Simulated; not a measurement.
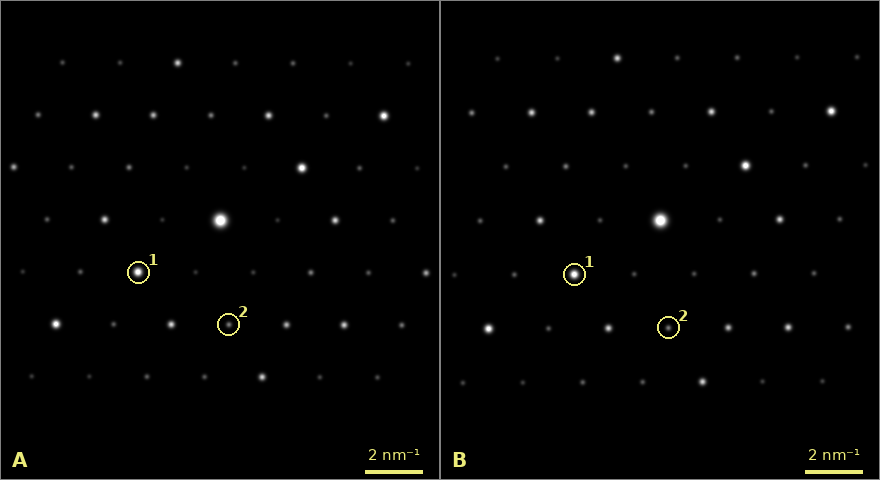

Kinematic electron diffraction patterns (300 kV, B = 0.5 Å², same scale) along [101] of the run's own cell, for the start and the end of one relaxation of K3Cu2O8 with the program, DFT, PAW plane waves, r2scan. k mesh 5×5×5. The start is a generated model structure, and the relaxation ends in the nearest stationary point of its symmetry, not necessarily the ground state. Spot 1 is -1 -2 1 and spot 2 is 1 -1 -1 in both.

Start structure:

```
CELL_PARAMETERS angstrom
2.89155 5.00831 0.00000
-2.89155 5.00831 0.00000
0.00000 -3.33887 7.00827
ATOMIC_POSITIONS crystal
K 0.00000 0.00000 0.00000
K 0.20300 0.20300 0.60900
K 0.79700 0.79700 0.39100
Cu 0.40500 0.40500 0.21500
Cu 0.59500 0.59500 0.78500
O 0.32300 0.32300 0.96900
O 0.67700 0.67700 0.03100
O 0.73300 0.22500 0.69100
O 0.73300 0.73300 0.69100
O 0.22500 0.73300 0.69100
O 0.26700 0.77500 0.30900
O 0.77500 0.26700 0.30900
O 0.26700 0.26700 0.30900
```

Q: Which pattern belongs to the start structure, and which to the relaxed one?

A: A is the start: its cell gives d(1) = 2.892 Å, d(2) = 2.673 Å and an angle of 62.5°. B is the relaxed structure, with d(1) = 2.766 Å (-4.3 %), d(2) = 2.593 Å (-3.0 %) and 62.1°.

Q: Summarise the relaxation behind the change.

A: The volume changed by -2.9 % to 15.17 Å³ an atom; with the mean shift removed, the atoms moved by up to 0.21 Å relative to the cell; the space group stayed R-3m (No. 166); the free energy fell by 85 meV an atom. Relaxed cell: a = 5.533 Å, b = 5.533 Å, c = 8.094 Å, α = 109.99°, β = 109.99°, γ = 60.00°.

Run time: the run behind this (13 atoms in its input) took 2.7 min of wall time on 2 threads of Arm Neoverse V2, with a peak memory of 1.2 GiB. Launch command: `dft run input.yaml --threads 2 --pin off --max-ram 2560MiB --backend cpu --events-out ev --progress --plain --runs-dir out`. The host was shared with other jobs. The program was a development build.
